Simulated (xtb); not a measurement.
**Run report: Si$_{2}$H$_{2}$Cl$_{2}$F$_{2}$, energy and gradient calculation**

The run: energy and gradient calculation of Si$_{2}$H$_{2}$Cl$_{2}$F$_{2}$, SMILES F[Si](F)(Cl)[SiH2]Cl. Method and program: GFN1-xTB (xtb 6.7.1).

The geometry comes from this level: PBE0-D4/def2-TZVP.

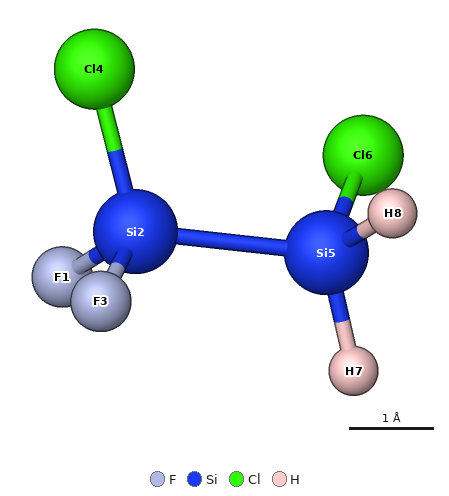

Fig. 1: The structure as given in the input (ball-and-stick view, seen at a tilt; atoms are numbered from 1 in the order of the input). Bond lengths as drawn: Cl–Si 2.03 to 2.05 Å, F–Si 1.58 Å, H–Si 1.48 Å and Si–Si 2.34 Å.

**Input file (start.xyz)**
```
8
start
F     -1.037400     0.545000    -1.926700
Si    -0.568400    -0.516600    -0.850600
F      0.219800    -1.645600    -1.635000
Cl    -2.220400    -1.352100    -0.022900
Si     0.802500     0.468600     0.764700
Cl    -0.328600     1.862800     1.757000
H      1.961500     1.141300     0.131700
H      1.263200    -0.560500     1.726000
```

Hardware: 1 thread of Intel Xeon @ 2.50GHz (Skylake/Cascade Lake), 192 GiB of memory available, shared host.

Run as:
```bash
xtb start.xyz --grad --gfn 1 > run.log 2> xtb.err
```

**What the program printed**
```
* xtb version 6.7.1
   ID    Z sym.   atoms
    1    9 F      1, 3
    2   14 Si     2, 5
    3   17 Cl     4, 6
    4    1 H      7, 8

           -------------------------------------------------
          |                Calculation Setup                |
           -------------------------------------------------

          program call               : xtb start.xyz --grad --gfn 1
          coordinate file            : start.xyz
          omp threads                :                     1

           -------------------------------------------------
          |                 G F N 1 - x T B                 |
           -------------------------------------------------

      * Hamiltonian:
        H0-scaling (s, p, d)           1.850000    2.250000    2.000000
        zeta-weighting                 0.000000
      * Dispersion:
        s8                             2.400000
        a1                             0.630000
        a2                             5.000000
        s9                             0.000000
      * Repulsion:
        kExp                           1.500000
        rExp                           1.000000
      * Coulomb:
        alpha                          2.000000
        third order                    atomic
        anisotropic                    false
      * Halogen bond correction:
        rad-scale                      1.300000
        damping                        0.440000

          ...................................................
          :                      SETUP                      :
          :.................................................:
          :  # basis functions                  52          :
          :  # atomic orbitals                  48          :
          :  # shells                           20          :
          :  # electrons                        38          :
          :  # halogen bonds                     0          :
          :  max. iterations                   250          :
          :  Hamiltonian                  GFN1-xTB          :
          :  restarted?                      false          :
          :  GBSA solvation                  false          :
          :  PC potential                    false          :
          :  electronic temp.          300.0000000     K    :
          :  accuracy                    1.0000000          :
          :  -> integral cutoff          0.2500000E+02      :
          :  -> integral neglect         0.1000000E-07      :
          :  -> SCF convergence          0.1000000E-05 Eh   :
          :  -> wf. convergence          0.2000000E-04 e    :
          :  Broyden damping             0.4000000          :
          :  net charge                          0          :
          :  unpaired electrons                  0          :
          ...................................................

 iter      E             dE          RMSdq      gap      omega  full diag
   1    -23.9383144 -0.239383E+02  0.712E+00    5.18       0.0  T
   2    -23.9486702 -0.103558E-01  0.405E+00    5.23       1.0  T
   3    -23.9465704  0.209987E-02  0.701E-01    5.17       1.0  T
   4    -23.9503681 -0.379775E-02  0.257E-01    5.18       1.0  T
   5    -23.9506866 -0.318441E-03  0.831E-02    5.22       1.0  T
   6    -23.9507530 -0.664872E-04  0.271E-02    5.21       1.3  T
   7    -23.9507536 -0.510964E-06  0.475E-03    5.20       7.4  T
   8    -23.9507537 -0.181958E-06  0.304E-04    5.20     116.3  T
   9    -23.9507537 -0.490900E-09  0.103E-04    5.20     344.6  T
  10    -23.9507537 -0.151381E-10  0.361E-05    5.20     979.5  T

   *** convergence criteria satisfied after 10 iterations ***

         #    Occupation            Energy/Eh            Energy/eV
      -------------------------------------------------------------
         1        2.0000           -0.9281629             -25.2566
       ...           ...                  ...                  ...
        13        2.0000           -0.5002831             -13.6134
        14        2.0000           -0.4979250             -13.5492
        15        2.0000           -0.4929285             -13.4133
        16        2.0000           -0.4779562             -13.0059
        17        2.0000           -0.4747145             -12.9176
        18        2.0000           -0.4679801             -12.7344
        19        2.0000           -0.4219874             -11.4829 (HOMO)
        20                         -0.2307137              -6.2780 (LUMO)
        21                         -0.2193693              -5.9693
        22                         -0.1744823              -4.7479
        23                         -0.1321662              -3.5964
        24                         -0.1132335              -3.0812
       ...                                ...                  ...
        48                          1.4516264              39.5008
      -------------------------------------------------------------
                  HL-Gap            0.1912737 Eh            5.2048 eV
             Fermi-level           -0.3263506 Eh           -8.8805 eV

 SCC (total)                   0 d,  0 h,  0 min,  0.020 sec
 SCC setup                      ...        0 min,  0.000 sec (  0.529%)
 Dispersion                     ...        0 min,  0.000 sec (  0.170%)
 classical contributions        ...        0 min,  0.000 sec (  0.080%)
 integral evaluation            ...        0 min,  0.005 sec ( 23.447%)
 iterations                     ...        0 min,  0.005 sec ( 27.733%)
 molecular gradient             ...        0 min,  0.009 sec ( 46.753%)
 printout                       ...        0 min,  0.000 sec (  1.209%)

         :::::::::::::::::::::::::::::::::::::::::::::::::::::
         ::                     SUMMARY                     ::
         :::::::::::::::::::::::::::::::::::::::::::::::::::::
         :: total energy             -23.878621132275 Eh    ::
         :: gradient norm              0.029979655598 Eh/a0 ::
         :: HOMO-LUMO gap              5.204822925775 eV    ::
         ::.................................................::
         :: SCC energy               -23.950753735331 Eh    ::
         :: -> electrostatic           0.027106617162 Eh    ::
         :: repulsion energy           0.075923347266 Eh    ::
         :: dispersion energy         -0.003790744209 Eh    ::
         :: halogen bond corr.         0.000000000000 Eh    ::
         :: add. restraining           0.000000000000 Eh    ::
         :: total charge              -0.000000000000 e     ::
         :::::::::::::::::::::::::::::::::::::::::::::::::::::

           -------------------------------------------------
          |                Property Printout                |
           -------------------------------------------------

    * Orbital Energies and Occupations

         #    Occupation            Energy/Eh            Energy/eV
      -------------------------------------------------------------
         1        2.0000           -0.9281629             -25.2566
       ...           ...                  ...                  ...
         7        2.0000           -0.5576636             -15.1748
         8        2.0000           -0.5504719             -14.9791
         9        2.0000           -0.5482552             -14.9188
        10        2.0000           -0.5432603             -14.7829
        11        2.0000           -0.5255826             -14.3018
        12        2.0000           -0.5099377             -13.8761
        13        2.0000           -0.5002831             -13.6134
        14        2.0000           -0.4979250             -13.5492
        15        2.0000           -0.4929285             -13.4133
        16        2.0000           -0.4779562             -13.0059
        17        2.0000           -0.4747145             -12.9176
        18        2.0000           -0.4679801             -12.7344
        19        2.0000           -0.4219874             -11.4829 (HOMO)
        20                         -0.2307137              -6.2780 (LUMO)
        21                         -0.2193693              -5.9693
        22                         -0.1744823              -4.7479
        23                         -0.1321662              -3.5964
        24                         -0.1132335              -3.0812
        25                         -0.1017368              -2.7684
        26                         -0.0786560              -2.1403
        27                         -0.0680230              -1.8510
        28                         -0.0622657              -1.6943
        29                         -0.0601205              -1.6360
        30                         -0.0565683              -1.5393
       ...                                ...                  ...
        48                          1.4516264              39.5008
      -------------------------------------------------------------
                  HL-Gap            0.1912737 Eh            5.2048 eV
             Fermi-level           -0.3263506 Eh           -8.8805 eV

  Mulliken/CM5 charges         n(s)   n(p)   n(d)
     1F    -0.23459 -0.21127   1.759  5.475  0.000
     2Si    0.51274  0.41613   1.057  1.319  1.111
     3F    -0.23625 -0.21304   1.760  5.477  0.000
     4Cl   -0.09673 -0.04890   1.888  5.219 -0.010
     5Si    0.27901  0.07398   1.266  1.752  0.703
     6Cl   -0.08372 -0.04150   1.888  5.202 -0.007
     7H    -0.06772  0.01474   1.068  0.000  0.000
     8H    -0.07274  0.00986   1.073  0.000  0.000

Wiberg/Mayer (AO) data.
largest (>0.10) Wiberg bond orders for each atom

 ---------------------------------------------------------------------------
     #   Z sym  total        # sym  WBO       # sym  WBO       # sym  WBO
 ---------------------------------------------------------------------------
     1   9 F    1.316 --     2 Si   1.234
     2  14 Si   4.831 --     4 Cl   1.340     3 F    1.235     1 F    1.234
                             5 Si   0.919
     3   9 F    1.313 --     2 Si   1.235
     4  17 Cl   1.460 --     2 Si   1.340
     5  14 Si   4.311 --     6 Cl   1.444     2 Si   0.919     8 H    0.915
                             7 H    0.914
     6  17 Cl   1.510 --     5 Si   1.444
     7   1 H    0.990 --     5 Si   0.914
     8   1 H    0.989 --     5 Si   0.915
 ---------------------------------------------------------------------------

Topologies differ in total number of bonds
Writing topology from bond orders to xtbtopo.mol

 dipole moment from electron density (au)
     X       Y       Z
   0.6034   0.0280   0.2871  total (Debye):    1.700

           -------------------------------------------------
          | TOTAL ENERGY              -23.878621132275 Eh   |
          | GRADIENT NORM               0.029979655598 Eh/α |
          | HOMO-LUMO GAP               5.204822925775 eV   |
           -------------------------------------------------

------------------------------------------------------------------------
------------------------------------------------------------------------
 total:
 *  cpu-time:     0 d,  0 h,  0 min,  0.030 sec
 * ratio c/w:     0.999 speedup
 SCF:
 *  cpu-time:     0 d,  0 h,  0 min,  0.020 sec
 * ratio c/w:     1.000 speedup
```

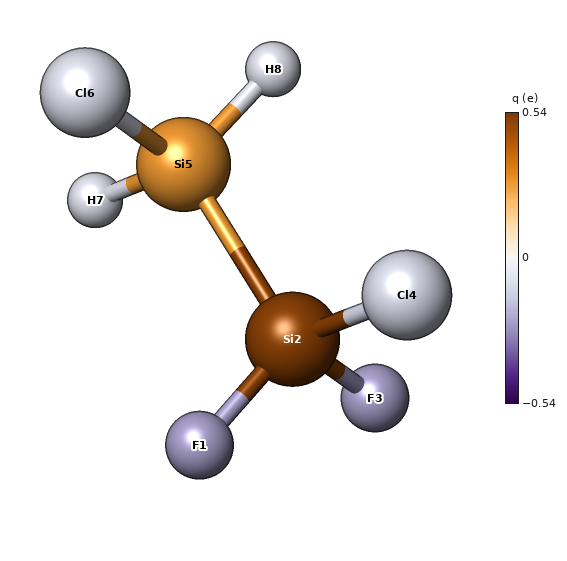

Fig. 2: Mulliken charges, as the colour of each atom (ball-and-stick view, seen at an oblique angle; atoms are numbered from 1 in the order of the input). By element: F −0.24 to −0.23, Si +0.28 to +0.51, Cl −0.10 to −0.08 and H −0.07 e.

**Results in brief**

- outcome: converged
- electrons treated: 38
- total energy: −23.878621 hartree
- dispersion energy: −0.003791 hartree
- basis functions: 52
- largest force: 0.857 eV/Å
- HOMO: −11.48 eV
- LUMO: −6.28 eV
- dipole moment: 1.70 D
- peak memory: 0.069 GiB
